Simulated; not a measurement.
**LaPb$_{3}$: single-point calculation**

LaPb$_{3}$ (4 atoms in the cell), computed with DFT r2SCAN, scalar-relativistic, plane waves, PAW, no spin polarisation.

It belongs to a series of runs on one base structure; here: bands on a fine mesh, Fermi surface. Figures and captions count atoms from 1; the log counts them from 0 in places.

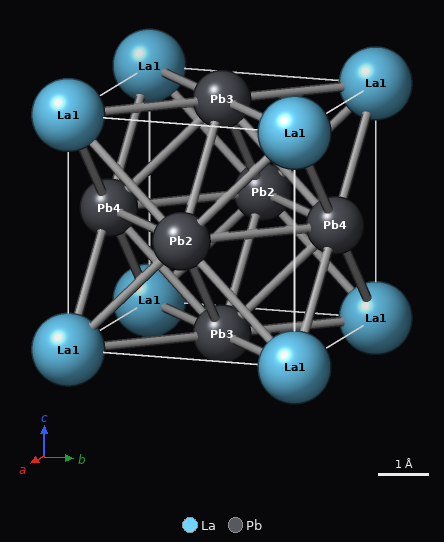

The structure (ball-and-stick view of the cell of the calculation, seen slightly off an axis; atoms are numbered from 1 in the order of the input). An atom can appear more than once, as a periodic image.

## Input
```yaml
crystal:
  lattice:
    - [4.9059984847, 0.0, 0.0]
    - [0.0, 4.9059984847, 0.0]
    - [0.0, 0.0, 4.9059984847]
  atoms:
    - { symbol: La, position: [0.0, 0.0, 0.0] }
    - { symbol: Pb, position: [0.0, 0.5, 0.5] }
    - { symbol: Pb, position: [0.5, 0.5, 0.0] }
    - { symbol: Pb, position: [0.5, 0.0, 0.5] }
basis:
  ecutwfc: 500
  ecutrho_ratio: 4
kpoints:
  mp_grid: { grid: [8, 8, 8] }
hamiltonian:
  xc: r2scan
scf:
  occupations: { method: gaussian, width: 0.05 }
output:
  forces: true
  stress: true
  eigenvalues: true
  eigenstates:
    nscf_kmesh: { grid: [10, 10, 10] }
    de_dk: true
    e_range: [-2.5, 2.5]
  write_density: true
  write_potential: true
  elf: true
  volumetric_format: npy
```

Launch command:
```bash
dft run input.yaml --threads 4 --pin off --max-ram 9216MiB --backend cpu --events-out ev --progress --plain --runs-dir out
```

## What the program printed
```
Engine: dft, aarch64-unknown-linux-gnu
Pseudopotentials: kind: paw
Pseudopotential: La, paw, valence charge 11, recommended cutoff 500 eV (meta_gga), La.paw
Pseudopotential: Pb, paw, valence charge 14, recommended cutoff 500 eV (meta_gga), Pb.paw
Functional definition: r2SCAN
  parameter k0 = 0.174
  parameter k1 = 0.065
  parameter a1 = 4.9479
  exchange = r2scan_x(k0 = k0, k1 = k1, a1 = a1)
  correlation = r2scan_c
Crystal: 4 atoms, lattice volume = 118.082 Å³
Basis set: ecut = 500 eV, 2969 PW (Γ), exchange–correlation on 144×144×144 points (64 copies of the dense FFT grid, shifted against one another)
Bands: 32, of which v1, the nominal top of the filled ones, is band 27 counted from 1 (26 counted from 0)
Symmetry: 48 space group operations
Space group: Pm-3m (ITA 221), of the structure as read, at distance tolerance 4.9e-5 Å
k-points: 35 of 512
Non-local potential: La, projectors of the file, l = 0: 3, l = 1: 2, l = 2: 2, l = 3: 3
Non-local potential: Pb, projectors of the file, l = 0: 2, l = 1: 2, l = 2: 2, l = 3: 2
PAW form: soft (Blöchl's): semilocal exchange-correlation on the pseudo side does not see the compensation charge
PAW frozen core: La, regenerated for the run's functional (the file was generated under x = pbe(κ = 0.804, μ = 0.2195149727645171), c = pbe(β = 0.06672455060314922))
PAW frozen core: Pb, regenerated for the run's functional (the file was generated under x = pbe(κ = 0.804, μ = 0.2195149727645171), c = pbe(β = 0.06672455060314922))
PAW one-centre angular grid: La, 974 points (default); XC on 160 Gauss nodes
PAW one-centre angular grid: Pb, 590 points (default); XC on 160 Gauss nodes
Initial density: superposition of atomic densities (neutral atoms: chi_scale 0, normalization atom), corrected by the library's trained network
Initial wavefunctions: pseudopotential atomic-orbital guess
Functional: x = r2scan, c = r2scan; τ floored in thin density (d = 2e-4 eV/Å³)
SCF iter   1: F=—  HF=-42029.406969 eV  |F-HF|=—  |Δ(HF+E_count)|=         —  Δρ=9.93e-3  dr2=2.58e-1  dr2_τ=1.36e-2  ethr=1.77e-3  ⟨swp⟩=6.7  Hψ=4917  notcnv=0
preconditioner: auto → Kerker (q_TF=auto, 2.387 Å⁻¹)  [metal: Δε(μ)=0.066 eV  Ē_g=15.743 eV  σ=0.050 eV  W_gap=0.48  n_scr=26 (ndim 8)  ℏωp=24.4 eV  f_vac=0.000  D(μ)=1.51/eV (n_scr^D=6)]
SCF iter   2: F=—  HF=-42029.446284 eV  |F-HF|=—  |Δ(HF+E_count)|=   3.93e-2  Δρ=5.10e-3  dr2=9.24e-2  dr2_τ=1.28e-3  ethr=4.87e-4  ⟨swp⟩=4.1  Hψ=2251  notcnv=0  defer=39
SCF iter   3: F=—  HF=-42029.428239 eV  |F-HF|=—  |Δ(HF+E_count)|=   1.80e-2  Δρ=1.25e-3  dr2=4.11e-3  dr2_τ=1.14e-4  ethr=1.74e-4  ⟨swp⟩=5.5  Hψ=2254  notcnv=0  defer=42
SCF iter   4: F=—  HF=-42029.428552 eV  |F-HF|=—  |Δ(HF+E_count)|=   3.14e-4  Δρ=4.76e-4  dr2=7.92e-4  dr2_τ=1.20e-5  ethr=7.75e-6  ⟨swp⟩=2.8  Hψ=2264  notcnv=0  defer=39
SCF iter   5: F=—  HF=-42029.428602 eV  |F-HF|=—  |Δ(HF+E_count)|=   4.94e-5  Δρ=1.65e-4  dr2=6.62e-5  dr2_τ=4.36e-7  ethr=1.49e-6  ⟨swp⟩=2.3  Hψ=1733  notcnv=0  defer=38
SCF iter   6: F=—  HF=-42029.428656 eV  |F-HF|=—  |Δ(HF+E_count)|=   5.43e-5  Δρ=6.58e-5  dr2=8.35e-6  dr2_τ=5.95e-8  ethr=1.25e-7  ⟨swp⟩=2.1  Hψ=2020  notcnv=0  defer=38
SCF iter   7: F=—  HF=-42029.428657 eV  |F-HF|=—  |Δ(HF+E_count)|=   1.44e-6  Δρ=2.04e-5  dr2=9.18e-7  dr2_τ=7.52e-9  ethr=1.57e-8  ⟨swp⟩=2.2  Hψ=1866  notcnv=0  defer=38
SCF iter   8: F=—  HF=-42029.428660 eV  |F-HF|=—  |Δ(HF+E_count)|=   2.92e-6  Δρ=5.57e-6  dr2=4.20e-8  dr2_τ=4.75e-10  ethr=1.73e-9  ⟨swp⟩=2.1  Hψ=2024  notcnv=0  defer=37
SCF iter   9: F=—  HF=-42029.428660 eV  |F-HF|=—  |Δ(HF+E_count)|=   2.50e-8  Δρ=1.53e-6  dr2=3.24e-9  dr2_τ=7.70e-11  ethr=7.93e-11  ⟨swp⟩=2.3  Hψ=2015  notcnv=0  defer=37
SCF iter  10: F=—  HF=-42029.428660 eV  |F-HF|=—  |Δ(HF+E_count)|=  7.71e-10  Δρ=3.38e-7  dr2=2.45e-10  dr2_τ=4.40e-12  ethr=6.11e-12  ⟨swp⟩=2.0  Hψ=2012  notcnv=0  defer=37
SCF iter  11: F=—  HF=-42029.428660 eV  |F-HF|=—  |Δ(HF+E_count)|=  5.82e-11  Δρ=1.13e-7  dr2=2.65e-11  dr2_τ=2.43e-13  ethr=1.00e-12  ⟨swp⟩=2.0  Hψ=1202  notcnv=0  defer=37
SCF iter  12: F=-42029.428660 eV  HF=-42029.428660 eV  |F-HF|=2.18e-11  |Δ(HF+E_count)|=  7.28e-12  Δρ=2.89e-8  dr2=2.50e-12  dr2_τ=2.63e-14  ethr=1.00e-12  ⟨swp⟩=13.3  Hψ=6254  notcnv=0
SCF 1 converged in 12 iterations: F = -42029.428660 eV  dr2 = 2.50e-12
  greatest PAW one-centre occupation: 0.976 electrons in one spin orbital (limit 2), on the Pb atom at site 1 (counted from 0), in its partial waves of l = 2
```

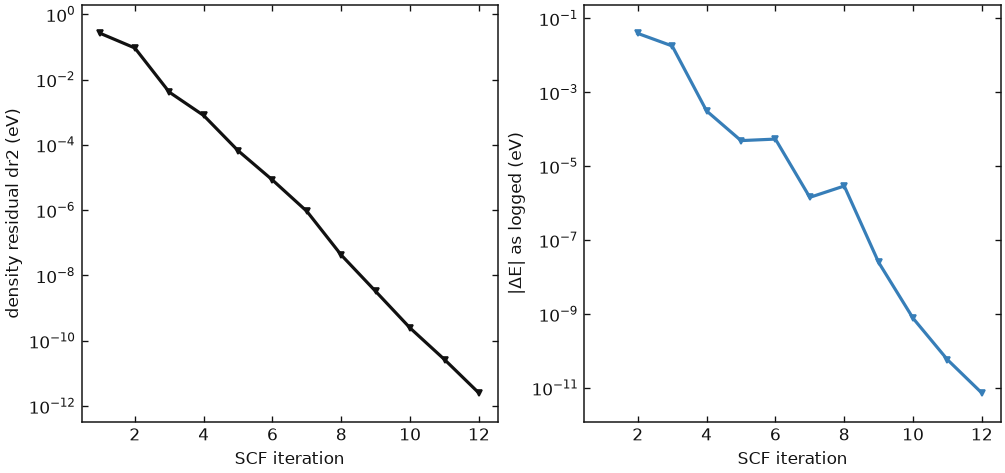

Convergence of the self-consistent field: density residual dr2 and size of the energy change against the SCF iteration. The residual falls at every step.

```
NSCF: frozen V_eff on 56 k-points
SCF converged after 12 iterations
Free energy (F): -42029.428660 eV
Harris-Foulkes:  -42029.428660 eV  (|F-HF|=2.18e-11)
Internal energy: -42029.424463 eV  (E = F + TS)
E sigma→0 (E₀):  -42029.426562 eV
Entropy (-TS):   -0.004197 eV (-1.049 meV/atom)
Fermi energy:    12.188252 eV
--- Per-component energies (eV) ---
  E_band       = -125.921561
  E_kinetic    = 1062.976178
  E_local      = -3309.220074  (includes V_loc(G=0)·N_el)
  E_nonlocal   = 1145.854704
  E_hartree    = 1317.400021
  E_xc         = -755.952211
  E_vxc        = -595.608854  (∫ρ·V_xc dr)
  E_paw        = -36745.996979  (= ΣΔE_a)
  E_vpaw       = -1105.146162  (= ΣTr[D̂ρ^β])
  E_aug_tail   = 0.000059  (compensation charges beyond the density's cutoff)
  E_vtau       = 40.422555  (kinetic-family band-sum trace: ∫τ·v_τ [+ j·A + Jᵃ·Aᵃ] dr)
  E_ewald      = -4747.451181
  E_core_change = 2.965020  (= ΣΔE_core)
  E_smearing   = -0.004197  (= −TS)
  E_closure    = -0.000000  (closes the sum)
  Σ components = -42029.428660   (vs F -42029.428660, Δ=0.00e0)
--- Forces (eV/Å), atoms counted from 1 ---
  atom   1  La    -0.00000000    -0.00000000    -0.00000000
  atom   2  Pb     0.00000000     0.00000000     0.00000000
  atom   3  Pb     0.00000000     0.00000000     0.00000000
  atom   4  Pb     0.00000000    -0.00000000     0.00000000
  max |Σ_I F_I| component: 2.65e-28 eV/Å
--- Stress (GPa, compression-positive) ---
        1.447491      -0.000000       0.000000
       -0.000000       1.447491       0.000000
        0.000000       0.000000       1.447491
  P = ⅓ Tr σ = 1.4475 GPa (14.475 kbar)
--- Band table (eV; the first three rows and the last of 35) ---
  k-point 0: bands = ["-22.1271", "-5.5926", "-5.5926", "-5.5926", "-5.5703", "-5.4598", "-5.4598", "-5.4598", "-5.4215", "-5.4215", "-5.3275", "-5.3275", "-5.3275", "-5.2698", "-5.2698", "-5.1150", "-5.1049", "-5.1049", "-5.1049", "0.4730", "5.0338", "5.0338", "9.5693", "9.5693", "9.5693", "13.0011", "13.0011", "13.0011", "13.9234", "13.9234", "13.9777", "13.9777"]
  k-point 1: bands = ["-22.1266", "-5.6283", "-5.6214", "-5.6214", "-5.5894", "-5.4976", "-5.4976", "-5.4807", "-5.4104", "-5.3683", "-5.3307", "-5.2695", "-5.2595", "-5.2421", "-5.2421", "-5.1241", "-5.1206", "-5.1206", "-5.1049", "0.5955", "4.7335", "5.0723", "9.5873", "9.5873", "9.8350", "12.2639", "12.6856", "12.6856", "13.9851", "13.9971", "14.1034", "14.1034"]
  k-point 2: bands = ["-22.1253", "-5.7404", "-5.7052", "-5.7052", "-5.5815", "-5.4768", "-5.4768", "-5.4613", "-5.3798", "-5.3411", "-5.3387", "-5.2693", "-5.2303", "-5.1849", "-5.1849", "-5.1494", "-5.1069", "-5.1069", "-5.1049", "0.9470", "4.0236", "5.1717", "9.6121", "9.6121", "10.4975", "11.2909", "12.3154", "12.3154", "14.0044", "14.0514", "14.1142", "14.1646"]
  k-point 34: bands = ["-22.1191", "-5.5265", "-5.5265", "-5.5265", "-5.4883", "-5.4883", "-5.4883", "-5.4660", "-5.4396", "-5.4396", "-5.4396", "-5.3112", "-5.3112", "-5.3112", "-5.2850", "-5.2850", "-5.1256", "-5.1256", "-5.1256", "3.4057", "3.4057", "3.4057", "7.6312", "9.3242", "9.3242", "9.3242", "13.9661", "13.9661", "13.9661", "14.1077", "14.1077", "14.1077"]
--- Fermi surface from the table of eigenstates, both spin states counted (twice the sheets' area in a run without spin) ---
  How far the three rows differ hints at the mesh's error and does not bound it.
  reading                E - E_F (eV)   area (Å⁻²)  resistivity times mean free path along x, y, z (Ω·m²), under one mean free path over the surface
  by tetrahedra                0.0125       29.863  1.0237e-15  1.0237e-15  1.0237e-15
  by the states' slopes  not read: the table lacks a row of a band that the level cuts (widen output.eigenstates.e_range, raise output.eigenstates.top_band)
  on every second point        0.0345       16.211  1.8859e-15  1.8859e-15  1.8859e-15
```

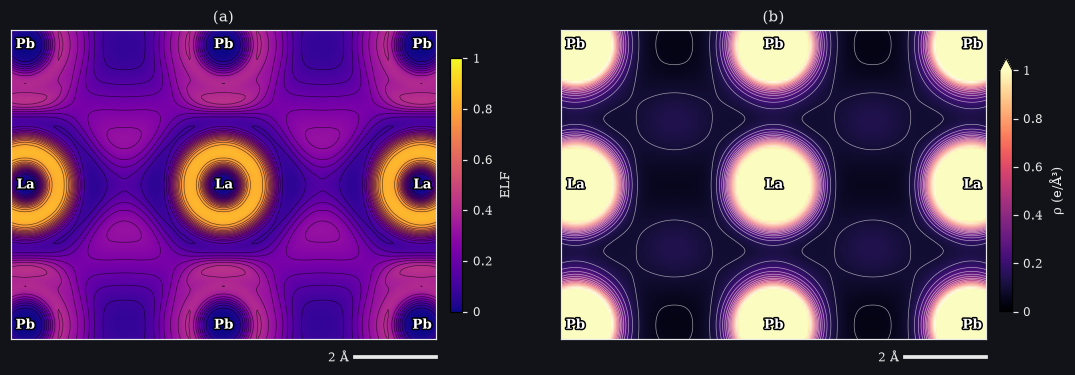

(a) electron localisation function; (b) valence charge density (pseudo) on the (110) plane of the conventional cell. Away from the nuclei the density in this plane falls to 0.04 e/Å³ at its lowest. The strong features right at La lie inside the PAW spheres (semicore, d or f shells) and say nothing about bonding. The fields are those of the smooth PAW valence density.

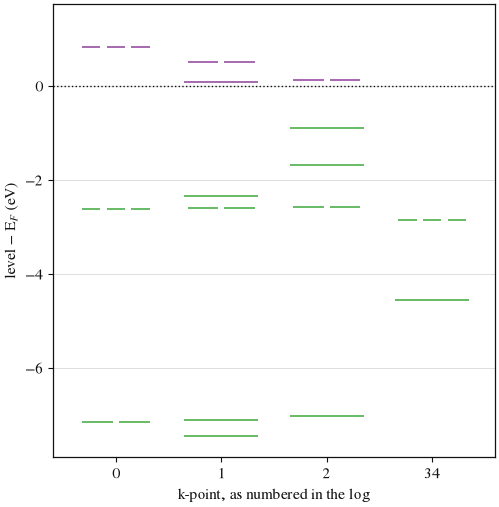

Kohn–Sham levels near the Fermi level (dotted) at the few k-points that the log prints; levels within 0.02 eV of each other stand side by side. The system is metallic on the full mesh.

## Results in brief

| quantity | value |
| --- | --- |
| outcome | converged |
| space group (tolerance 0.01 Å) | Pm-3m (221) |
| electrons treated | 53 |
| free energy | −42029.4287 eV |
| Fermi energy | 12.188 eV |
| gap on the k-point mesh | none (metallic) |
| pressure | 1.45 GPa |
| largest force (length of the vector) | under 0.001 eV/Å |
| hardware | 4 threads of Arm Neoverse V1, 112 GiB of memory available, shared host |
| wall time | 13 s (CPU time 50 s) |
| peak memory | 0.7 GiB |

## Notes

Spin–orbit coupling is left out, which matters for Pb.
